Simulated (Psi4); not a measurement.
## Run report: SiNH3Cl2, single-point calculation

System: SiNH3Cl2, SMILES N[SiH](Cl)Cl.
Method: TPSSh/def2-SVPD, RKS (Psi4 1.11).

The geometry comes from this level: PBE0-D4/def2-TZVP.

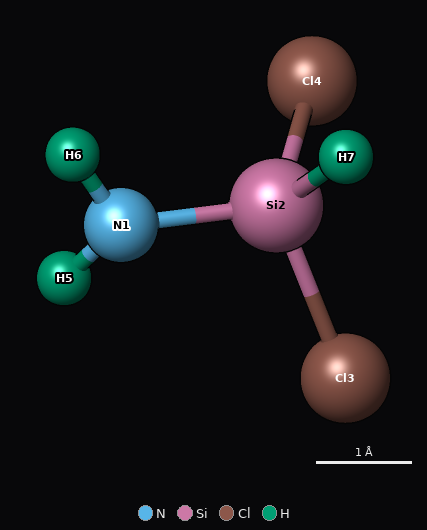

Figure 1. The structure (ball-and-stick view, seen at a tilt; atoms are numbered from 1 in the order of the input).

### Input file (calc.in)
```
memory 1600 MB

molecule m {
  0 1
  N     -0.051800     1.099600    -0.066300
  Si     0.221700    -0.569500    -0.034800
  Cl     0.681000    -1.079600     1.887200
  Cl    -1.383000    -1.725700    -0.595200
  H     -0.591000     1.544900     0.658900
  H     -0.138200     1.580900    -0.947500
  H      1.322600    -0.918600    -0.947800
  symmetry c1
}

set {
  basis def2-SVPD
  scf_type df
}

energy("tpssh")
```

Run on 1 thread of Intel Xeon (Sapphire Rapids), 16 GiB of memory available, shared host.

Launched with:
```bash
psi4 -i calc.in -o calc.out -n 1
```

### What the program printed
```
Psi4 1.11 release

   => Loading Basis Set <=

    Name: DEF2-SVPD
    Role: ORBITAL
    Keyword: BASIS

         ---------------------------------------------------------
                                   SCF
                              RKS Reference
                        1 Threads,   1525 MiB Core
         ---------------------------------------------------------

  ==> Geometry <==

    Molecular point group: c1
    Full point group: C1

    Geometry (in Angstrom), charge = 0, multiplicity = 1:

       Center              X                  Y                   Z               Mass
    ------------   -----------------  -----------------  -----------------  -----------------
         N            0.108916687167     1.938365790166    -0.431979920632    14.003074004430
         SI           0.382416687167     0.269265790166    -0.400479920632    27.976926534650
         CL           0.841716687167    -0.240834209834     1.521520079368    34.968852682000
         CL          -1.222283312833    -0.886934209834    -0.960879920632    34.968852682000
         H           -0.430283312833     2.383665790166     0.293220079368     1.007825032230
         H            0.022516687167     2.419665790166    -1.313179920632     1.007825032230
         H            1.483316687167    -0.079834209834    -1.313479920632     1.007825032230

  Running in c1 symmetry.

  Rotational constants: A =      0.14912  B =      0.08306  C =      0.05797 [cm^-1]
  Rotational constants: A =   4470.62806  B =   2490.00744  C =   1737.99678 [MHz]
  Nuclear repulsion =  277.955799446983349

  Charge       = 0
  Multiplicity = 1
  Electrons    = 58
  Nalpha       = 29
  Nbeta        = 29

  ==> Algorithm <==

  SCF Algorithm Type is DF.
  DIIS enabled.
  MOM disabled.
  Fractional occupation disabled.
  Guess Type is SAD.
  Energy threshold   = 1.00e-06
  Density threshold  = 1.00e-06
  Integral threshold = 1.00e-12

  ==> Primary Basis <==

  Basis Set: DEF2-SVPD
    Blend: DEF2-SVPD
    Number of shells: 52
    Number of basis functions: 122
    Number of Cartesian functions: 130
    Spherical Harmonics?: true
    Max angular momentum: 2

  ==> DFT Potential <==

   => LibXC <=

    Version 7.1.2

   => Composite Functional: TPSSH <=

    TPSSh Hyb-GGA Exchange-Correlation Functional

    Deriv               =              1
    GGA                 =           TRUE
    Meta                =           TRUE

    Exchange Hybrid     =           TRUE
    MP2 Hybrid          =          FALSE

   => Exchange Functionals <=

    0.9000   Tao, Perdew, Staroverov & Scuseria

   => Exact (HF) Exchange <=

    0.1000               HF

   => Correlation Functionals <=

    1.0000   Tao, Perdew, Staroverov & Scuseria

   => LibXC Density Thresholds  <==

    XC_HYB_MGGA_XC_TPSSH:  1.00E-15

   => Molecular Quadrature <=

    Radial Scheme          =       TREUTLER
    Pruning Scheme         =           NONE
    Nuclear Scheme         =       TREUTLER

    Blocking Scheme        =         OCTREE
    BS radius alpha        =              1
    Pruning alpha          =              1
    Radial Points          =             75
    Spherical Points       =            302
    Total Points           =         151477
    Total Blocks           =           1211
    Max Points             =            256
    Max Functions          =            119
    Weights Tolerance      =       1.00E-15

   => Loading Basis Set <=

    Name: (DEF2-SVPD AUX)
    Role: JKFIT
    Keyword: DF_BASIS_SCF

  ==> Integral Setup <==

  DFHelper Memory: AOs need 0.062 GiB; user supplied 0.062 GiB.
  SCF_SUBTYPE=INCORE selected. In-core MEM_DF algorithm will be used.
  Using in-core AOs.

  ==> MemDFJK: Density-Fitted J/K Matrices <==

    J tasked:                   Yes
    K tasked:                   Yes
    wK tasked:                   No
    Memory [MiB]:                63
    Algorithm:                 Core
    Schwarz Cutoff:           1E-12
    Mask sparsity (%):       1.1287
    Fitting Condition:        1E-10

   => Auxiliary Basis Set <=

  Basis Set: (DEF2-SVPD AUX)
    Blend: DEF2-UNIVERSAL-JKFIT
    Number of shells: 157
    Number of basis functions: 515
    Number of Cartesian functions: 618
    Spherical Harmonics?: true
    Max angular momentum: 4

  Cached 50.0% of DFT collocation blocks in 0.558 [GiB].

  Minimum eigenvalue in the overlap matrix is 2.5177462925E-04.
  Reciprocal condition number of the overlap matrix is 3.0381663544E-05.
    Using symmetric orthogonalization.

  ==> Pre-Iterations <==

  SCF Guess: Superposition of Atomic Densities via on-the-fly atomic UHF (no occupation information).

   -------------------------
    Irrep   Nso     Nmo
   -------------------------
     A        122     122
   -------------------------
    Total     122     122
   -------------------------

  ==> Iterations <==

                           Total Energy        Delta E     RMS |[F,P]|

   @DF-RKS iter SAD: -1266.07942127276215   -1.26608e+03   0.00000e+00
   @DF-RKS iter   1: -1265.97705809842500    1.02363e-01   6.25127e-03 DIIS/ADIIS
   @DF-RKS iter   2: -1265.52933427325888    4.47724e-01   9.41661e-03 DIIS/ADIIS
   @DF-RKS iter   3: -1266.22023835861705   -6.90904e-01   1.10302e-03 DIIS/ADIIS
   @DF-RKS iter   4: -1266.22940519645658   -9.16684e-03   3.86566e-04 DIIS/ADIIS
   @DF-RKS iter   5: -1266.23054110980615   -1.13591e-03   7.96245e-05 DIIS
   @DF-RKS iter   6: -1266.23059398970258   -5.28799e-05   3.00551e-05 DIIS
   @DF-RKS iter   7: -1266.23060208179595   -8.09209e-06   4.19394e-06 DIIS
   @DF-RKS iter   8: -1266.23060223041898   -1.48623e-07   1.50020e-06 DIIS
   @DF-RKS iter   9: -1266.23060225028007   -1.98611e-08   2.79791e-07 DIIS
  Energy and wave function converged.

  ==> Post-Iterations <==

   Electrons on quadrature grid:
      Ntotal   =   57.9999737585 ; deviation = -2.624e-05

    Orbital Energies [Eh]
    ---------------------

    Doubly Occupied:

       1A   -101.369138     2A   -101.362867     3A    -66.072522
       4A    -14.272267     5A     -9.393519     6A     -9.387194
       7A     -7.146631     8A     -7.140332     9A     -7.140046
      10A     -7.140014    11A     -7.134046    12A     -7.133936
      13A     -5.300957    14A     -3.654853    15A     -3.653048
      16A     -3.650318    17A     -0.860032    18A     -0.819954
      19A     -0.802491    20A     -0.537090    21A     -0.506506
      22A     -0.432313    23A     -0.403021    24A     -0.394448
      25A     -0.337907    26A     -0.327040    27A     -0.317163
      28A     -0.312668    29A     -0.277009

    Virtual:

      30A     -0.002926    31A     -0.000691    32A      0.018367
      33A      0.034005    34A      0.047175    35A      0.062770
      36A      0.068536    37A      0.071409    38A      0.080721
      39A      0.087975    40A      0.097358    41A      0.107371
      42A      0.123759    43A      0.136483    44A      0.145752
      45A      0.156713    46A      0.165036    47A      0.169483
      48A      0.178326    49A      0.188370    50A      0.222273
      51A      0.236864    52A      0.253798    53A      0.269723
      54A      0.272854    55A      0.285892    56A      0.290973
      57A      0.295571    58A      0.312539    59A      0.328899
      60A      0.333363    61A      0.343452    62A      0.347302
      63A      0.364958    64A      0.368185    65A      0.379536
      66A      0.391362    67A      0.416235    68A      0.429211
      69A      0.459551    70A      0.471180    71A      0.488799
      72A      0.507490    73A      0.531668    74A      0.542343
      75A      0.572271    76A      0.616251    77A      0.642893
      78A      0.706189    79A      0.742421    80A      0.766744
      81A      0.776975    82A      0.785794    83A      0.865739
      84A      0.871204    85A      0.908051    86A      0.923286
      87A      0.948704    88A      0.964959    89A      0.971126
      90A      0.975452    91A      0.980505    92A      0.986169
      93A      1.008518    94A      1.043426    95A      1.079468
      96A      1.089276    97A      1.124260    98A      1.155125
      99A      1.175151   100A      1.196853   101A      1.239487
     102A      1.244915   103A      1.279903   104A      1.348990
     105A      1.481188   106A      1.504395   107A      1.582406
     108A      1.613758   109A      1.753427   110A      1.788334
     111A      1.807185   112A      1.832159   113A      1.910147
     114A      2.053784   115A      2.185547   116A      2.250748
     117A      2.303855   118A      2.638723   119A      2.644350
     120A      2.835608   121A      3.244693   122A      3.486353

    Final Occupation by Irrep:
              A
    DOCC [    29 ]
    NA   [    29 ]
    NB   [    29 ]

  @DF-RKS Final Energy: -1266.23060225028007

   => Energetics <=

    Nuclear Repulsion Energy =            277.9557994469833488
    One-Electron Energy =               -2301.2140460175060070
    Two-Electron Energy =                 834.2746740473099862
    DFT Exchange-Correlation Energy =     -77.2470297270673001
    Empirical Dispersion Energy =           0.0000000000000000
    VV10 Nonlocal Energy =                  0.0000000000000000
    Total Energy =                      -1266.2306022502800715

Computation Completed

Properties will be evaluated at   0.000000,   0.000000,   0.000000 [a0]

Properties computed using the SCF density matrix

 Multipole Moments:

 ------------------------------------------------------------------------------------
     Multipole            Electronic (a.u.)      Nuclear  (a.u.)        Total (a.u.)
 ------------------------------------------------------------------------------------

 L = 1.  Multiply by 2.5417464519 to convert [e a0] to [Debye]
 Dipole X            :         -1.3853438            1.3646995           -0.0206443
 Dipole Y            :         -4.5852997            5.4607715            0.8754717
 Dipole Z            :          2.3357895           -2.7082334           -0.3724439
 Magnitude           :                                                    0.9516257

 ------------------------------------------------------------------------------------

	total time  =         18 seconds =       0.30 minutes

    Psi4 run time: 0:00:18.49
```

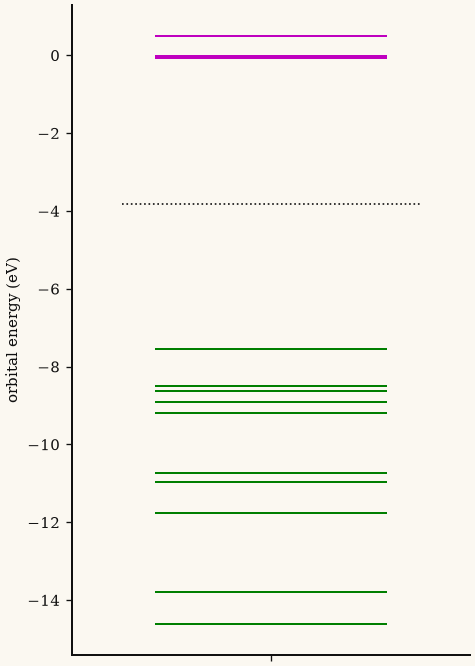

Figure 2. Orbital energies near the frontier; the dotted line parts filled from empty levels, and levels within 0.02 eV of each other stand side by side. Highest filled −7.54 eV, lowest empty −0.08 eV, 7.46 eV apart.

### Summary

- outcome: converged
- total energy: −1266.230602 hartree
- basis functions: 122
- HOMO: −7.54 eV
- LUMO: −0.08 eV
- dipole moment: 2.42 D
- wall time: 20 s
- peak memory: 0.84 GiB
